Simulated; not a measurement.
Geometry relaxation of InH2Cl2O2 (part 2 of 2)

Continued. System: InH2Cl2O2, multiplicity 2. Method: UKS PBE0/def2-SVP. The run did not end well. The input holds or restrains some coordinates. It belongs to a series of runs on one base structure; here: pulled along the bonds that form and break, towards end A.

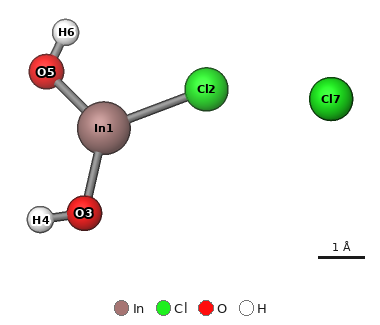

*The geometry at step 13 of the log (ball-and-stick view, seen at a tilt; atoms are numbered from 1 in the order of the input).*

Trajectory as extended XYZ (Å, eV, eV/Å), 25 frames, from step=1 to step=25
```
7
Properties=species:S:1:pos:R:3:forces:R:3 step=1 energy=-34321.29478
In    0.0000    0.0000    0.0000    0.0350  -0.0996   1.2619
Cl    0.0000    0.0000    2.6900   -0.0072   0.0008  -2.1991
O     1.7233    0.0000   -0.9950    0.6692  -1.7631  -0.2224
H     2.0232   -0.9519   -1.1499   -0.5097   1.8407   0.3197
O    -1.7233    0.0000   -0.9950   -1.0257  -1.6926   0.4278
H    -2.2330   -0.8467   -0.7865    0.8384   1.7140  -0.3295
Cl    0.0000    0.0000    5.0300    0.0000  -0.0002   0.7416
7
Properties=species:S:1:pos:R:3:forces:R:3 step=2 energy=-34321.81209
In    0.0004   -0.0017    0.0204    0.0267  -0.1559   0.6651
Cl   -0.0001    0.0000    2.4950   -0.0061   0.0128  -1.2667
O     1.7253   -0.0089   -0.9939    0.1810  -1.0142   0.0491
H     2.0208   -0.9418   -1.1479   -0.3109   1.1145   0.2002
O    -1.7265   -0.0091   -0.9909   -0.3508  -0.9950   0.3968
H    -2.2297   -0.8371   -0.7875    0.4599   1.0363  -0.1542
Cl    0.0000    0.0000    5.1984    0.0001   0.0015   0.1097
7
Properties=species:S:1:pos:R:3:forces:R:3 step=3 energy=-34321.92474
In    0.0008   -0.0084   -0.0251   -0.0003  -0.1336   0.2292
Cl   -0.0003    0.0006    2.3407   -0.0054   0.0220  -0.1230
O     1.7304   -0.0160   -0.9953    0.1744  -0.2047  -0.0327
H     2.0185   -0.9309   -1.1458   -0.0047   0.2805   0.0192
O    -1.7315   -0.0180   -0.9921   -0.1621  -0.2572  -0.0235
H    -2.2277   -0.8261   -0.7860   -0.0020   0.2923   0.0182
Cl    0.0000    0.0001    5.3972    0.0002   0.0006  -0.0874
7
Properties=species:S:1:pos:R:3:forces:R:3 step=4 energy=-34321.89956
In    0.0090   -0.0684   -0.1072    0.0502  -0.0313   0.6597
Cl   -0.0099   -0.0104    2.3072   -0.0185  -0.0298  -0.6649
O     1.7693   -0.0042   -1.0307   -0.0435  -0.0433   0.0411
H     2.1203   -0.8957   -1.1626    0.0105   0.0957   0.0111
O    -1.7219   -0.0790   -1.0847   -1.1232  -1.3535   0.7679
H    -2.3562   -0.7415   -0.6673    1.1241   1.3641  -0.7072
Cl   -0.0203    0.0005    5.5389    0.0004  -0.0019  -0.1076
7
Properties=species:S:1:pos:R:3:forces:R:3 step=5 energy=-34321.99012
In    0.0315   -0.1633   -0.1261   -0.1389   0.1184   0.6943
Cl   -0.0844   -0.1139    2.2852    0.0187  -0.0521  -0.6390
O     1.7980    0.0262   -1.0009    0.0315  -0.0620   0.0054
H     2.1668   -0.8374   -1.2275    0.0428   0.0455  -0.0219
O    -1.6984   -0.1818   -1.1026   -0.1126  -0.2717   0.2269
H    -2.3914   -0.5823   -0.5514    0.1555   0.2263  -0.1568
Cl   -0.0320    0.0539    5.5169    0.0030  -0.0045  -0.1089
7
Properties=species:S:1:pos:R:3:forces:R:3 step=6 energy=-34321.97725 accepted=F
In    0.0237   -0.0425   -0.1384    0.0120  -0.5166   0.7002
Cl   -0.1062   -0.2232    2.2692    0.0034   0.1590  -0.6278
O     1.8208    0.0376   -0.9708    0.0130   0.2330   0.0050
H     2.1532   -0.8334   -1.2193   -0.0651  -0.0377   0.0088
O    -1.6666   -0.3780   -1.1212   -0.0627   0.1477   0.0942
H    -2.4209   -0.4358   -0.5173    0.0977   0.0136  -0.0604
Cl   -0.0139    0.0766    5.4914    0.0018   0.0010  -0.1201
7
Properties=species:S:1:pos:R:3:forces:R:3 step=7 energy=-34322.01230
In    0.0370   -0.1729   -0.1166   -0.0850   0.0357   0.7355
Cl   -0.1531   -0.1860    2.2906    0.0413  -0.0067  -0.6365
O     1.8256    0.0350   -0.9415    0.0721  -0.1705  -0.0195
H     2.1503   -0.8096   -1.2874   -0.0305   0.1669   0.0156
O    -1.6695   -0.2485   -1.1214   -0.0914  -0.1217   0.0969
H    -2.4006   -0.5102   -0.5425    0.0899   0.1007  -0.0788
Cl    0.0006    0.0936    5.5124    0.0037  -0.0045  -0.1133
7
Properties=species:S:1:pos:R:3:forces:R:3 step=8 energy=-34322.03210
In    0.0382   -0.1867   -0.0995   -0.0797  -0.0019   0.7691
Cl   -0.2527   -0.1859    2.2984    0.0774   0.0196  -0.6425
O     1.8585    0.0179   -0.8525    0.0878  -0.2581  -0.0694
H     2.1224   -0.7685   -1.3568   -0.0813   0.2559   0.0782
O    -1.6383   -0.3331   -1.1440   -0.0968  -0.0335   0.0537
H    -2.4021   -0.4441   -0.5598    0.0897   0.0232  -0.0685
Cl    0.0642    0.1018    5.5077    0.0029  -0.0052  -0.1206
7
Properties=species:S:1:pos:R:3:forces:R:3 step=9 energy=-34322.05869
In    0.0288   -0.2031   -0.0725   -0.1099   0.0314   0.7645
Cl   -0.3844   -0.1145    2.3058    0.1284   0.0037  -0.6429
O     1.8876   -0.0352   -0.7360    0.0669  -0.3458  -0.1795
H     2.0881   -0.7127   -1.4056   -0.1080   0.3333   0.2049
O    -1.6090   -0.3823   -1.1763   -0.1151  -0.0192   0.0937
H    -2.3956   -0.4309   -0.6121    0.1400   0.0028  -0.1084
Cl    0.1747    0.0801    5.4903   -0.0023  -0.0062  -0.1323
7
Properties=species:S:1:pos:R:3:forces:R:3 step=10 energy=-34321.93969 accepted=F
In    0.0230   -0.2313   -0.0313   -0.1465   0.0721   0.8345
Cl   -0.5143   -0.0383    2.3218    0.1890  -0.0322  -0.6852
O     1.9315   -0.1422   -0.5762    0.1158  -1.5102  -2.8905
H     2.0182   -0.5997   -1.5164   -0.2284   1.4788   2.8766
O    -1.5631   -0.4554   -1.2085   -0.4794   0.0624   0.4033
H    -2.3814   -0.4001   -0.6723    0.5622  -0.0643  -0.3913
Cl    0.2763    0.0684    5.4765   -0.0127  -0.0066  -0.1473
7
Properties=species:S:1:pos:R:3:forces:R:3 step=11 energy=-34322.07913
In    0.0192   -0.2059   -0.0506   -0.1288   0.0571   0.7708
Cl   -0.4536   -0.0444    2.3119    0.1546  -0.0190  -0.6391
O     1.8942   -0.0770   -0.6724    0.0429  -0.2602  -0.1398
H     2.0612   -0.6787   -1.4165   -0.0754   0.2480   0.1647
O    -1.5872   -0.4039   -1.1967   -0.0626  -0.0206   0.0506
H    -2.3880   -0.4414   -0.6546    0.0768   0.0003  -0.0674
Cl    0.2444    0.0528    5.4724   -0.0075  -0.0056  -0.1398
7
Properties=species:S:1:pos:R:3:forces:R:3 step=12 energy=-34322.09766
In    0.0134   -0.2081   -0.0282   -0.2130   0.0766   0.7566
Cl   -0.5149    0.0345    2.3152    0.1868  -0.0470  -0.6314
O     1.9000   -0.1203   -0.6169    0.0342  -0.2111  -0.1380
H     2.0400   -0.6426   -1.4230   -0.0568   0.2001   0.1616
O    -1.5673   -0.4345   -1.2078   -0.0257  -0.0144   0.0425
H    -2.3864   -0.4468   -0.6931    0.0883  -0.0004  -0.0427
Cl    0.3054    0.0192    5.4473   -0.0139  -0.0038  -0.1486
7
Properties=species:S:1:pos:R:3:forces:R:3 step=13 energy=-34322.12064
In   -0.0028   -0.2376    0.0101   -0.1778   0.2087   0.7539
Cl   -0.5912    0.1636    2.3168    0.2217  -0.1321  -0.6158
O     1.8976   -0.1906   -0.5379    0.0161  -0.1960  -0.2178
H     2.0109   -0.5760   -1.4227   -0.0429   0.1625   0.2521
O    -1.5378   -0.4653   -1.2254   -0.0576  -0.0457   0.0353
H    -2.3754   -0.4601   -0.7420    0.0662   0.0023  -0.0460
Cl    0.3889   -0.0326    5.3947   -0.0256   0.0003  -0.1616
7
Properties=species:S:1:pos:R:3:forces:R:3 step=14 energy=-34322.14340
In   -0.0333   -0.2147    0.0443   -0.2134   0.1747   0.7311
Cl   -0.7026    0.3064    2.3042    0.2696  -0.1725  -0.5857
O     1.8857   -0.2576   -0.4312   -0.0088  -0.0391  -0.0464
H     2.0019   -0.5253   -1.3538   -0.0109   0.0348   0.0775
O    -1.5136   -0.5348   -1.2380   -0.0073  -0.0043   0.0220
H    -2.3723   -0.4631   -0.8011    0.0179  -0.0055  -0.0204
Cl    0.5244   -0.1095    5.2692   -0.0471   0.0118  -0.1780
7
Properties=species:S:1:pos:R:3:forces:R:3 step=15 energy=-34322.14706
In   -0.0628   -0.2097    0.0747   -0.2674   0.2429   0.7259
Cl   -0.8006    0.4348    2.2868    0.3300  -0.2527  -0.6060
O     1.8705   -0.2821   -0.3388   -0.0262  -0.0256  -0.0769
H     2.0056   -0.5091   -1.2702   -0.0051   0.0170   0.1084
O    -1.4984   -0.5704   -1.2503   -0.0409   0.0028   0.0833
H    -2.3734   -0.4806   -0.8477    0.0794  -0.0094  -0.0462
Cl    0.6493   -0.1816    5.1391   -0.0697   0.0249  -0.1885
7
Properties=species:S:1:pos:R:3:forces:R:3 step=16 energy=-34322.16719
In   -0.0973   -0.1947    0.1083   -0.1706   0.2119   0.6443
Cl   -0.8931    0.4653    2.2882    0.3478  -0.2420  -0.5293
O     1.8471   -0.2791   -0.2549   -0.0448   0.0015   0.0225
H     2.0185   -0.5279   -1.1732   -0.0374   0.0051   0.0443
O    -1.4827   -0.5762   -1.2605   -0.0210  -0.0032   0.0321
H    -2.3720   -0.4805   -0.8957    0.0177  -0.0050  -0.0183
Cl    0.7699   -0.2056    4.9813   -0.0918   0.0317  -0.1957
7
Properties=species:S:1:pos:R:3:forces:R:3 step=17 energy=-34322.16954
In   -0.1204   -0.1628    0.1200   -0.2913   0.1944   0.6977
Cl   -0.9730    0.5432    2.2690    0.3943  -0.2650  -0.5529
O     1.8337   -0.2632   -0.1683   -0.0200  -0.0136  -0.0708
H     2.0282   -0.5515   -1.0715   -0.0151   0.0258   0.0897
O    -1.4774   -0.6062   -1.2609   -0.0157   0.0227   0.0506
H    -2.3760   -0.4932   -0.9229    0.0606  -0.0078  -0.0167
Cl    0.8751   -0.2650    4.8282   -0.1129   0.0435  -0.1976
7
Properties=species:S:1:pos:R:3:forces:R:3 step=18 energy=-34322.18804
In   -0.1298   -0.1608    0.1474   -0.2872   0.2427   0.6685
Cl   -1.0366    0.6170    2.2455    0.4197  -0.2912  -0.4778
O     1.8277   -0.2512   -0.1027    0.0027  -0.0007  -0.0083
H     2.0447   -0.5561   -0.9938   -0.0076   0.0028   0.0260
O    -1.4710   -0.6252   -1.2389    0.0026  -0.0033   0.0119
H    -2.3693   -0.5037   -0.9059    0.0051  -0.0066  -0.0139
Cl    0.9244   -0.3186    4.6419   -0.1354   0.0563  -0.2064
7
Properties=species:S:1:pos:R:3:forces:R:3 step=19 energy=-34322.19224
In   -0.1456   -0.1453    0.1744   -0.3301   0.2884   0.6880
Cl   -1.0937    0.7122    2.2285    0.4625  -0.3467  -0.5014
O     1.8161   -0.2315   -0.0350    0.0157  -0.0090  -0.0267
H     2.0503   -0.5683   -0.9103   -0.0055   0.0072   0.0346
O    -1.4593   -0.6556   -1.2230    0.0029  -0.0016   0.0293
H    -2.3639   -0.5240   -0.9108    0.0112  -0.0092  -0.0169
Cl    0.9864   -0.3863    4.4698   -0.1567   0.0709  -0.2069
7
Properties=species:S:1:pos:R:3:forces:R:3 step=20 energy=-34322.20069
In   -0.1526   -0.1219    0.1897   -0.3412   0.2690   0.6870
Cl   -1.1294    0.7727    2.2149    0.4808  -0.3564  -0.4919
O     1.8112   -0.2074    0.0070    0.0338  -0.0213  -0.0666
H     2.0587   -0.5849   -0.8487   -0.0195   0.0289   0.0648
O    -1.4533   -0.6830   -1.2009    0.0139   0.0106   0.0284
H    -2.3601   -0.5373   -0.9018    0.0049  -0.0128  -0.0148
Cl    1.0158   -0.4369    4.3334   -0.1727   0.0820  -0.2069
7
Properties=species:S:1:pos:R:3:forces:R:3 step=21 energy=-34322.22101
In   -0.1495   -0.1077    0.2355   -0.3290   0.2954   0.6357
Cl   -1.1649    0.8780    2.1949    0.4958  -0.3885  -0.4294
O     1.8139   -0.1913    0.0471    0.0200   0.0009  -0.0268
H     2.0524   -0.5807   -0.8050   -0.0002   0.0077   0.0267
O    -1.4304   -0.7177   -1.1525   -0.0036  -0.0053   0.0182
H    -2.3431   -0.5669   -0.8747    0.0143  -0.0114  -0.0080
Cl    1.0117   -0.5123    4.1482   -0.1973   0.1012  -0.2164
7
Properties=species:S:1:pos:R:3:forces:R:3 step=22 energy=-34322.23572
In   -0.1448   -0.0732    0.2676   -0.3236   0.2862   0.6167
Cl   -1.1791    0.9967    2.1766    0.5175  -0.4342  -0.4368
O     1.8193   -0.1389    0.0614    0.0261  -0.0622  -0.1371
H     2.0510   -0.5961   -0.7613   -0.0337   0.0835   0.1374
O    -1.4113   -0.7737   -1.0942    0.0096   0.0206   0.0500
H    -2.3279   -0.6030   -0.8414    0.0235  -0.0195  -0.0005
Cl    0.9830   -0.6103    3.9847   -0.2193   0.1256  -0.2298
7
Properties=species:S:1:pos:R:3:forces:R:3 step=23 energy=-34322.26566
In   -0.1259   -0.0749    0.3224   -0.2970   0.3506   0.5228
Cl   -1.1754    1.1243    2.1438    0.5174  -0.4950  -0.3577
O     1.8342   -0.0989    0.0601    0.0020  -0.0903  -0.1320
H     2.0470   -0.5834   -0.7525   -0.0263   0.0955   0.1480
O    -1.3885   -0.8160   -1.0244   -0.0070   0.0006   0.0874
H    -2.3087   -0.6445   -0.7837    0.0624  -0.0216   0.0067
Cl    0.9076   -0.7052    3.8279   -0.2515   0.1602  -0.2753
7
Properties=species:S:1:pos:R:3:forces:R:3 step=24 energy=-34322.30979
In   -0.1000   -0.0555    0.3663   -0.2421   0.2963   0.4888
Cl   -1.1837    1.2195    2.1161    0.5316  -0.5074  -0.2843
O     1.8553   -0.0694    0.0520   -0.0483  -0.0553  -0.0769
H     2.0455   -0.5812   -0.7485   -0.0137   0.0814   0.1060
O    -1.3658   -0.8603   -0.9420   -0.0099   0.0026   0.0852
H    -2.2866   -0.6697   -0.7184    0.0765  -0.0252   0.0202
Cl    0.8255   -0.7820    3.6681   -0.2940   0.2076  -0.3389
7
Properties=species:S:1:pos:R:3:forces:R:3 step=25 energy=-34322.35999
In   -0.0766   -0.0446    0.4127   -0.2323   0.2531   0.5323
Cl   -1.1956    1.3153    2.0862    0.5633  -0.5511  -0.2430
O     1.8703   -0.0502    0.0534   -0.0202  -0.0026  -0.0314
H     2.0428   -0.5702   -0.7444   -0.0040   0.0563   0.0560
O    -1.3422   -0.9072   -0.8583   -0.0198   0.0026   0.0757
H    -2.2616   -0.6869   -0.6583    0.0641  -0.0332   0.0279
Cl    0.7531   -0.8547    3.5023   -0.3511   0.2749  -0.4176
```

The run was set up as follows.

Input
```yaml
crystal:
  periodic: [false, false, false]
  atoms:
    - { symbol: In, position_ang: [0.0, 0.0, 0.0] }
    - { symbol: Cl, position_ang: [0.0, 0.0, 2.69] }
    - { symbol: O, position_ang: [1.7233, 0.0, -0.995] }
    - { symbol: H, position_ang: [2.0232, -0.9519, -1.1499] }
    - { symbol: O, position_ang: [-1.7233, 0.0, -0.995] }
    - { symbol: H, position_ang: [-2.233, -0.8467, -0.7865] }
    - { symbol: Cl, position_ang: [0.0, 0.0, 5.03] }
magnetization:
  spin_polarized: true
  initial_magnetization: 1
basis:
  gaussian: { orbitals: def2-SVP }
hamiltonian:
  xc: pbe0
relax:
  f_tol: 0.15
  max_steps: 25
  restrain:
    - { distance: [1, 6], at: 3.24, k: 30.0 }
    - { distance: [0, 1], at: 2.44, k: 30.0 }
```

Launched with:
```bash
dft run input.yaml --threads 4 --pin off --max-ram 5120MiB --backend cpu --events-out ev --progress --plain --runs-dir out
```

What the run reported

```csv
quantity,value
outcome,not converged
hardware,"4 threads of AMD EPYC (Zen 3), 32 GiB of memory available, shared host"
wall time,3.5 min (CPU time 13 min)
peak memory,0.38 GiB
```

Diagnosis

The run did not converge: “geometry relaxation did not converge after 25 steps: max|allowed force component| = 5.63e-1 eV/Å without the restraints, 4.56e-1 eV/Å with the forces of `relax.restrain` added, the figure compared with `relax.f_tol` (threshold 1.5e-1). Raise `relax.max_steps` over both its present limit and 25, loosen `relax.f_tol`, or start from a geometry closer to equilibrium …” Its last values aren't those of a finished run.
